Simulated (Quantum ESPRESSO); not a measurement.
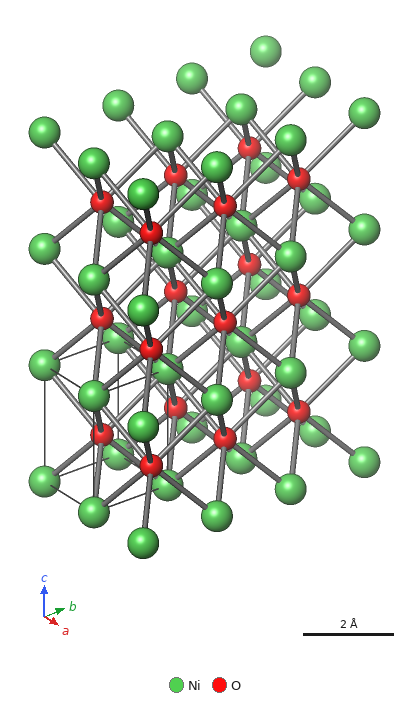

**Figure 1.** The structure (ball-and-stick view of the cell of the calculation, repeated 2 × 3 × 3, seen slightly off an axis). Near neighbours in the crystal (not all of them lie inside the picture): Ni has 6 O at 2.10 Å; O has 6 Ni at 2.10 Å.

Run report: NiO, band-structure run

System: NiO (P-6m2, 2 atoms in the cell).
Method: Kohn-Sham DFT of a periodic cell, LDA, PseudoDojo 0.4.1 SR LDA standard (Quantum ESPRESSO 7.5).

The structure was built on a prototype by a generator; it need not be a known phase. The run did not end well.

Input file:
```
&CONTROL
  calculation = 'scf'
  prefix = 'pwscf'
  outdir = './tmp'
  pseudo_dir = './pseudo'
  tprnfor = .true.
  tstress = .true.
  disk_io = 'low'
/
&SYSTEM
  ibrav = 0
  celldm(1) = 8
  nat = 2
  ntyp = 2
  ecutwfc = 98
  nbnd = 22
  occupations = 'smearing'
  smearing = 'fd'
  degauss = 0.00367493
  nspin = 2
  starting_magnetization(1) = 0.0556
  starting_magnetization(2) = 0
/
&ELECTRONS
  conv_thr = 4d-10
  electron_maxstep = 120
  mixing_beta = 0.3
/
ATOMIC_SPECIES
Ni    58.6934 Ni.upf
O     15.9990 O.upf
CELL_PARAMETERS alat
  0.6574028351606   0.0000000000000   0.0000000000000
 -0.3287014163992   0.5693275547258   0.0000000000000
  0.0000000000000   0.0000000000000   0.6415925950791
ATOMIC_POSITIONS crystal
Ni     0.0000000000    0.0000000000    0.0000000000
O      0.6666666667    0.3333333333    0.5000000000
K_POINTS automatic
11 11 10 0 0 0
```

Launched with:
```bash
OMP_NUM_THREADS=1 pw.x -in pw.in > pw.out
```

Log:
```
This program is part of the open-source Quantum ESPRESSO suite
     for quantum simulation of materials; please cite
         "P. Giannozzi et al., J. Phys.:Condens. Matter 21 395502 (2009);
         "P. Giannozzi et al., J. Phys.:Condens. Matter 29 465901 (2017);
         "P. Giannozzi et al., J. Chem. Phys. 152 154105 (2020);
          URL
     in publications or presentations arising from this work. More details at

     Message from routine setup:
     using ibrav=0 with symmetry is DISCOURAGED, use correct ibrav instead

     G-vector sticks info
     --------------------
     sticks:   dense  smooth     PW     G-vecs:    dense   smooth      PW
     Sum         745     745    223                16077    16077    2651

     Using Slab Decomposition

     bravais-lattice index     =            0
     lattice parameter (alat)  =       8.0000  a.u.
     unit-cell volume          =     122.9485 (a.u.)^3
     number of atoms/cell      =            2
     number of atomic types    =            2
     number of electrons       =        24.00
     number of Kohn-Sham states=           22
     kinetic-energy cutoff     =      98.0000  Ry
     charge density cutoff     =     392.0000  Ry
     scf convergence threshold =      4.0E-10
     mixing beta               =       0.3000
     number of iterations used =            8  plain     mixing
     Exchange-correlation= SLA  PW   NOGX NOGC
                           (   1   4   0   0   0   0   0)

     celldm(1)=   8.000000  celldm(2)=   0.000000  celldm(3)=   0.000000
     celldm(4)=   0.000000  celldm(5)=   0.000000  celldm(6)=   0.000000

     crystal axes: (cart. coord. in units of alat)
               a(1) = (   0.657403   0.000000   0.000000 )
               a(2) = (  -0.328701   0.569328   0.000000 )
               a(3) = (   0.000000   0.000000   0.641593 )

     reciprocal axes: (cart. coord. in units 2 pi/alat)
               b(1) = (  1.521137  0.878229 -0.000000 )
               b(2) = (  0.000000  1.756458  0.000000 )
               b(3) = (  0.000000 -0.000000  1.558621 )

     PseudoPot. # 1 for Ni read from file:
     Ni.upf
     Pseudo is Norm-conserving + core correction, Zval = 18.0
     Generated using ONCVPSP code by D. R. Hamann
     Using radial grid of 1340 points,  6 beta functions with:
                l(1) =   0
                l(2) =   0
                l(3) =   1
                l(4) =   1
                l(5) =   2
                l(6) =   2

     PseudoPot. # 2 for O  read from file:
     O.upf
     Pseudo is Norm-conserving + core correction, Zval =  6.0
     Generated using ONCVPSP code by D. R. Hamann
     Using radial grid of  926 points,  5 beta functions with:
                l(1) =   0
                l(2) =   0
                l(3) =   1
                l(4) =   1
                l(5) =   2

     atomic species   valence    mass     pseudopotential
     Ni               18.00    58.69340     Ni( 1.00)
     O                 6.00    15.99900     O ( 1.00)

     Starting magnetic structure
     atomic species   magnetization
     Ni              0.056
     O               0.000

     12 Sym. Ops. (no inversion) found

   Cartesian axes

     site n.     atom                  positions (alat units)
         1        Ni     tau(   1) = (   0.0000000   0.0000000   0.0000000  )
         2        O      tau(   2) = (   0.3287014   0.1897759   0.3207963  )

     number of k points=    96  Fermi-Dirac smearing, width (Ry)=  0.0037
                       cart. coord. in units 2pi/alat
        k(    1) = (   0.0000000   0.0000000   0.0000000), wk =   0.0008264
        k(    2) = (   0.0000000   0.0000000   0.1558621), wk =   0.0016529
        k(    3) = (   0.0000000   0.0000000   0.3117243), wk =   0.0016529
        k(    4) = (   0.0000000   0.0000000   0.4675864), wk =   0.0016529
        k(    5) = (   0.0000000   0.0000000   0.6234486), wk =   0.0016529
        k(    6) = (   0.0000000   0.0000000  -0.7793107), wk =   0.0008264
        k(    7) = (   0.0000000   0.1596780   0.0000000), wk =   0.0049587
        k(    8) = (   0.0000000   0.1596780   0.1558621), wk =   0.0099174
        k(    9) = (   0.0000000   0.1596780   0.3117243), wk =   0.0099174
        k(   10) = (   0.0000000   0.1596780   0.4675864), wk =   0.0099174
        k(   11) = (   0.0000000   0.1596780   0.6234486), wk =   0.0099174
        k(   12) = (   0.0000000   0.1596780  -0.7793107), wk =   0.0049587
        k(   13) = (   0.0000000   0.3193560   0.0000000), wk =   0.0049587
        k(   14) = (   0.0000000   0.3193560   0.1558621), wk =   0.0099174
        k(   15) = (   0.0000000   0.3193560   0.3117243), wk =   0.0099174
        k(   16) = (   0.0000000   0.3193560   0.4675864), wk =   0.0099174
        k(   17) = (   0.0000000   0.3193560   0.6234486), wk =   0.0099174
        k(   18) = (   0.0000000   0.3193560  -0.7793107), wk =   0.0049587
        k(   19) = (   0.0000000   0.4790340   0.0000000), wk =   0.0049587
        k(   20) = (   0.0000000   0.4790340   0.1558621), wk =   0.0099174
        k(   21) = (   0.0000000   0.4790340   0.3117243), wk =   0.0099174
        k(   22) = (   0.0000000   0.4790340   0.4675864), wk =   0.0099174
        k(   23) = (   0.0000000   0.4790340   0.6234486), wk =   0.0099174
        k(   24) = (   0.0000000   0.4790340  -0.7793107), wk =   0.0049587
        k(   25) = (   0.0000000   0.6387120   0.0000000), wk =   0.0049587
        k(   26) = (   0.0000000   0.6387120   0.1558621), wk =   0.0099174
        k(   27) = (   0.0000000   0.6387120   0.3117243), wk =   0.0099174
        k(   28) = (   0.0000000   0.6387120   0.4675864), wk =   0.0099174
        k(   29) = (   0.0000000   0.6387120   0.6234486), wk =   0.0099174
        k(   30) = (   0.0000000   0.6387120  -0.7793107), wk =   0.0049587
        k(   31) = (   0.0000000   0.7983900   0.0000000), wk =   0.0049587
        k(   32) = (   0.0000000   0.7983900   0.1558621), wk =   0.0099174
        k(   33) = (   0.0000000   0.7983900   0.3117243), wk =   0.0099174
        k(   34) = (   0.0000000   0.7983900   0.4675864), wk =   0.0099174
        k(   35) = (   0.0000000   0.7983900   0.6234486), wk =   0.0099174
        k(   36) = (   0.0000000   0.7983900  -0.7793107), wk =   0.0049587
        k(   37) = (   0.1382852   0.2395170   0.0000000), wk =   0.0049587
        k(   38) = (   0.1382852   0.2395170   0.1558621), wk =   0.0099174
        k(   39) = (   0.1382852   0.2395170   0.3117243), wk =   0.0099174
        k(   40) = (   0.1382852   0.2395170   0.4675864), wk =   0.0099174
        k(   41) = (   0.1382852   0.2395170   0.6234486), wk =   0.0099174
        k(   42) = (   0.1382852   0.2395170  -0.7793107), wk =   0.0049587
        k(   43) = (   0.1382852   0.3991950   0.0000000), wk =   0.0099174
        k(   44) = (   0.1382852   0.3991950   0.1558621), wk =   0.0198347
        k(   45) = (   0.1382852   0.3991950   0.3117243), wk =   0.0198347
        k(   46) = (   0.1382852   0.3991950   0.4675864), wk =   0.0198347
        k(   47) = (   0.1382852   0.3991950   0.6234486), wk =   0.0198347
        k(   48) = (   0.1382852   0.3991950  -0.7793107), wk =   0.0099174
        k(   49) = (   0.1382852   0.5588730   0.0000000), wk =   0.0099174
        k(   50) = (   0.1382852   0.5588730   0.1558621), wk =   0.0198347
        k(   51) = (   0.1382852   0.5588730   0.3117243), wk =   0.0198347
        k(   52) = (   0.1382852   0.5588730   0.4675864), wk =   0.0198347
        k(   53) = (   0.1382852   0.5588730   0.6234486), wk =   0.0198347
        k(   54) = (   0.1382852   0.5588730  -0.7793107), wk =   0.0099174
        k(   55) = (   0.1382852   0.7185510   0.0000000), wk =   0.0099174
        k(   56) = (   0.1382852   0.7185510   0.1558621), wk =   0.0198347
        k(   57) = (   0.1382852   0.7185510   0.3117243), wk =   0.0198347
        k(   58) = (   0.1382852   0.7185510   0.4675864), wk =   0.0198347
        k(   59) = (   0.1382852   0.7185510   0.6234486), wk =   0.0198347
        k(   60) = (   0.1382852   0.7185510  -0.7793107), wk =   0.0099174
        k(   61) = (   0.1382852   0.8782291   0.0000000), wk =   0.0049587
        k(   62) = (   0.1382852   0.8782291   0.1558621), wk =   0.0099174
        k(   63) = (   0.1382852   0.8782291   0.3117243), wk =   0.0099174
        k(   64) = (   0.1382852   0.8782291   0.4675864), wk =   0.0099174
        k(   65) = (   0.1382852   0.8782291   0.6234486), wk =   0.0099174
        k(   66) = (   0.1382852   0.8782291  -0.7793107), wk =   0.0049587
        k(   67) = (   0.2765704   0.4790340   0.0000000), wk =   0.0049587
        k(   68) = (   0.2765704   0.4790340   0.1558621), wk =   0.0099174
        k(   69) = (   0.2765704   0.4790340   0.3117243), wk =   0.0099174
        k(   70) = (   0.2765704   0.4790340   0.4675864), wk =   0.0099174
        k(   71) = (   0.2765704   0.4790340   0.6234486), wk =   0.0099174
        k(   72) = (   0.2765704   0.4790340  -0.7793107), wk =   0.0049587
        k(   73) = (   0.2765704   0.6387120   0.0000000), wk =   0.0099174
        k(   74) = (   0.2765704   0.6387120   0.1558621), wk =   0.0198347
        k(   75) = (   0.2765704   0.6387120   0.3117243), wk =   0.0198347
        k(   76) = (   0.2765704   0.6387120   0.4675864), wk =   0.0198347
        k(   77) = (   0.2765704   0.6387120   0.6234486), wk =   0.0198347
        k(   78) = (   0.2765704   0.6387120  -0.7793107), wk =   0.0099174
        k(   79) = (   0.2765704   0.7983900   0.0000000), wk =   0.0099174
        k(   80) = (   0.2765704   0.7983900   0.1558621), wk =   0.0198347
        k(   81) = (   0.2765704   0.7983900   0.3117243), wk =   0.0198347
        k(   82) = (   0.2765704   0.7983900   0.4675864), wk =   0.0198347
        k(   83) = (   0.2765704   0.7983900   0.6234486), wk =   0.0198347
        k(   84) = (   0.2765704   0.7983900  -0.7793107), wk =   0.0099174
        k(   85) = (   0.4148556   0.7185510   0.0000000), wk =   0.0049587
        k(   86) = (   0.4148556   0.7185510   0.1558621), wk =   0.0099174
        k(   87) = (   0.4148556   0.7185510   0.3117243), wk =   0.0099174
        k(   88) = (   0.4148556   0.7185510   0.4675864), wk =   0.0099174
        k(   89) = (   0.4148556   0.7185510   0.6234486), wk =   0.0099174
        k(   90) = (   0.4148556   0.7185510  -0.7793107), wk =   0.0049587
        k(   91) = (   0.4148556   0.8782291   0.0000000), wk =   0.0049587
        k(   92) = (   0.4148556   0.8782291   0.1558621), wk =   0.0099174
        k(   93) = (   0.4148556   0.8782291   0.3117243), wk =   0.0099174
        k(   94) = (   0.4148556   0.8782291   0.4675864), wk =   0.0099174
        k(   95) = (   0.4148556   0.8782291   0.6234486), wk =   0.0099174
        k(   96) = (   0.4148556   0.8782291  -0.7793107), wk =   0.0049587

     Dense  grid:    16077 G-vectors     FFT dimensions: (  36,  36,  36)

     Generating pointlists ...
     new r_m :   0.2050 (alat units)  1.6400 (a.u.) for type    1
     new r_m :   0.2050 (alat units)  1.6400 (a.u.) for type    2

     Initial potential from superposition of free atoms

     starting charge      23.9998, renormalised to      24.0000
     Starting wfcs are   14 randomized atomic wfcs +    8 random wfcs

     Self-consistent Calculation

     iteration #  1     ecut=    98.00 Ry     beta= 0.30
     Davidson diagonalization with overlap
     ethr =  1.00E-02,  avg # of iterations =  4.9

     Threshold (ethr) on eigenvalues was too large:
     Diagonalizing with lowered threshold

     Davidson diagonalization with overlap
     ethr =  4.36E-04,  avg # of iterations =  1.8

     total energy              =    -368.21950276 Ry
     estimated scf accuracy    <       0.10480241 Ry

     total magnetization       =     1.02 Bohr mag/cell
     absolute magnetization    =     1.03 Bohr mag/cell

     iteration #  2     ecut=    98.00 Ry     beta= 0.30
     Davidson diagonalization with overlap
     ethr =  4.37E-04,  avg # of iterations =  1.2

     total energy              =    -368.22680420 Ry
     estimated scf accuracy    <       0.03960357 Ry

     total magnetization       =     0.75 Bohr mag/cell
     absolute magnetization    =     0.75 Bohr mag/cell

     iteration #  3     ecut=    98.00 Ry     beta= 0.30
     Davidson diagonalization with overlap
     ethr =  1.65E-04,  avg # of iterations =  1.4

     total energy              =    -368.23091960 Ry
     estimated scf accuracy    <       0.01153788 Ry

     total magnetization       =     0.90 Bohr mag/cell
     absolute magnetization    =     0.91 Bohr mag/cell

     iteration #  4     ecut=    98.00 Ry     beta= 0.30
     Davidson diagonalization with overlap
     ethr =  4.81E-05,  avg # of iterations =  1.8

     total energy              =    -368.23194646 Ry
     estimated scf accuracy    <       0.00217851 Ry

     total magnetization       =     0.83 Bohr mag/cell
     absolute magnetization    =     0.83 Bohr mag/cell

     iteration #  5     ecut=    98.00 Ry     beta= 0.30
     Davidson diagonalization with overlap
     ethr =  9.08E-06,  avg # of iterations =  2.1

     total energy              =    -368.23212742 Ry
     estimated scf accuracy    <       0.00017437 Ry

     total magnetization       =     0.79 Bohr mag/cell
     absolute magnetization    =     0.81 Bohr mag/cell

     iteration #  6     ecut=    98.00 Ry     beta= 0.30
     Davidson diagonalization with overlap
     ethr =  7.27E-07,  avg # of iterations =  2.4

     total energy              =    -368.23217733 Ry
     estimated scf accuracy    <       0.00009096 Ry

     total magnetization       =     0.78 Bohr mag/cell
     absolute magnetization    =     0.79 Bohr mag/cell

     iteration #  7     ecut=    98.00 Ry     beta= 0.30
     Davidson diagonalization with overlap
     ethr =  3.79E-07,  avg # of iterations =  1.0

     total energy              =    -368.23222792 Ry
     estimated scf accuracy    <       0.00006035 Ry

     total magnetization       =     0.74 Bohr mag/cell
     absolute magnetization    =     0.76 Bohr mag/cell

     iteration #  8     ecut=    98.00 Ry     beta= 0.30
     Davidson diagonalization with overlap
     ethr =  2.51E-07,  avg # of iterations =  1.0

     total energy              =    -368.23226128 Ry
     estimated scf accuracy    <       0.00007902 Ry

     total magnetization       =     0.68 Bohr mag/cell
     absolute magnetization    =     0.69 Bohr mag/cell

     iteration #  9     ecut=    98.00 Ry     beta= 0.30
     Davidson diagonalization with overlap
     ethr =  2.51E-07,  avg # of iterations =  1.0

     total energy              =    -368.23226128 Ry
     estimated scf accuracy    <       0.00007659 Ry

     total magnetization       =     0.70 Bohr mag/cell
     absolute magnetization    =     0.71 Bohr mag/cell

     iteration # 10     ecut=    98.00 Ry     beta= 0.30
     Davidson diagonalization with overlap
     ethr =  2.51E-07,  avg # of iterations =  1.0

     total energy              =    -368.22430398 Ry
     estimated scf accuracy    <       0.00007626 Ry

     total magnetization       =     0.70 Bohr mag/cell
     absolute magnetization    =     0.72 Bohr mag/cell

[... 44 further cycles ...]
     iteration # 55     ecut=    98.00 Ry     beta= 0.30
     Davidson diagonalization with overlap
     ethr =  1.64E-10,  avg # of iterations =  2.9

     total energy              =    -368.23179912 Ry
     estimated scf accuracy    <       0.00000023 Ry

     total magnetization       =     1.28 Bohr mag/cell
     absolute magnetization    =     1.31 Bohr mag/cell

     iteration # 56     ecut=    98.00 Ry     beta= 0.30
     Davidson diagonalization with overlap
     ethr =  1.64E-10,  avg # of iterations =  4.6

     total energy              =    -368.23191443 Ry
     estimated scf accuracy    <       0.00000014 Ry

     total magnetization       =     1.20 Bohr mag/cell
     absolute magnetization    =     1.22 Bohr mag/cell

     iteration # 57     ecut=    98.00 Ry     beta= 0.30
     Davidson diagonalization with overlap
     ethr =  1.64E-10,  avg # of iterations =  2.2

     total energy              =    -368.23191322 Ry
     estimated scf accuracy    <       0.00000010 Ry

     total magnetization       =     1.20 Bohr mag/cell
     absolute magnetization    =     1.22 Bohr mag/cell

     iteration # 58     ecut=    98.00 Ry     beta= 0.30
     Davidson diagonalization with overlap
     ethr =  1.64E-10,  avg # of iterations =  2.9

     total energy              =    -368.23191518 Ry
     estimated scf accuracy    <       0.00000006 Ry

     total magnetization       =     1.22 Bohr mag/cell
     absolute magnetization    =     1.24 Bohr mag/cell

     iteration # 59     ecut=    98.00 Ry     beta= 0.30
     Davidson diagonalization with overlap
     ethr =  1.64E-10,  avg # of iterations =  1.9

     total energy              =    -368.23182140 Ry
     estimated scf accuracy    <       0.00000007 Ry

     total magnetization       =     1.21 Bohr mag/cell
     absolute magnetization    =     1.23 Bohr mag/cell

     iteration # 60     ecut=    98.00 Ry     beta= 0.30
     Davidson diagonalization with overlap
     ethr =  1.64E-10,  avg # of iterations =  4.4

     total energy              =    -368.23186932 Ry
     estimated scf accuracy    <       0.00000151 Ry

     total magnetization       =     1.13 Bohr mag/cell
     absolute magnetization    =     1.15 Bohr mag/cell

     iteration # 61     ecut=    98.00 Ry     beta= 0.30
     Davidson diagonalization with overlap
     ethr =  1.64E-10,  avg # of iterations =  4.0

     total energy              =    -368.23186173 Ry
     estimated scf accuracy    <       0.00000021 Ry

     total magnetization       =     1.19 Bohr mag/cell
     absolute magnetization    =     1.21 Bohr mag/cell

     iteration # 62     ecut=    98.00 Ry     beta= 0.30
     Davidson diagonalization with overlap
     ethr =  1.64E-10,  avg # of iterations =  4.0

     total energy              =    -368.23162688 Ry
     estimated scf accuracy    <       0.00000197 Ry

     total magnetization       =     1.12 Bohr mag/cell
     absolute magnetization    =     1.14 Bohr mag/cell

     iteration # 63     ecut=    98.00 Ry     beta= 0.30
     Davidson diagonalization with overlap
     ethr =  1.64E-10,  avg # of iterations =  4.8

     total energy              =    -368.23191364 Ry
     estimated scf accuracy    <       0.00000006 Ry

     total magnetization       =     1.26 Bohr mag/cell
     absolute magnetization    =     1.28 Bohr mag/cell

     iteration # 64     ecut=    98.00 Ry     beta= 0.30
     Davidson diagonalization with overlap
```

Outcome:

| quantity | value |
| --- | --- |
| outcome | stopped at the time limit |
| space group (tolerance 0.01 Å) | P-6m2 (187) |
| hardware | 1 thread of Arm Neoverse V1, 24 GiB of memory available, shared host |
| wall time | 14 min |
| peak memory | 0.18 GiB |

The run was cut off by its time limit, so the output is incomplete.
